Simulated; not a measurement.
The francium ion Fr⁴⁺ in the configuration [Xe] 4f14 5d10 6s2 6p3 (high spin). Method: scalar-relativistic Kohn-Sham, SOGGA, spin-polarised, spherical densities, point nucleus; computed with the in-house radial solver.

```
Z 87
configuration [Hg] 6p3
relativity scalar-relativistic
functional sogga,pbe
spin polarised
nucleus point
c 137.035999084
```

Wanted: the number of electrons inside radius r (solid) and the radial density 4πr²ρ (dashed).

The count levels off at 83 electrons. Half of them lie within 0.337 bohr, 90 % within 1.18 bohr and 99 % within 2.46 bohr. The radial density has minima at 0.0188, 0.0814 and 0.228 bohr, where the count stands at 1.9, 10.9 and 30.1; these part the shells that the density resolves.

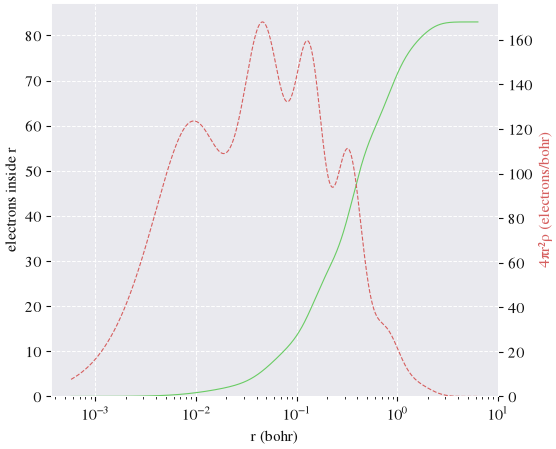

Cost: the run behind this needed 0.34 s of wall time on one thread (processor not recorded).
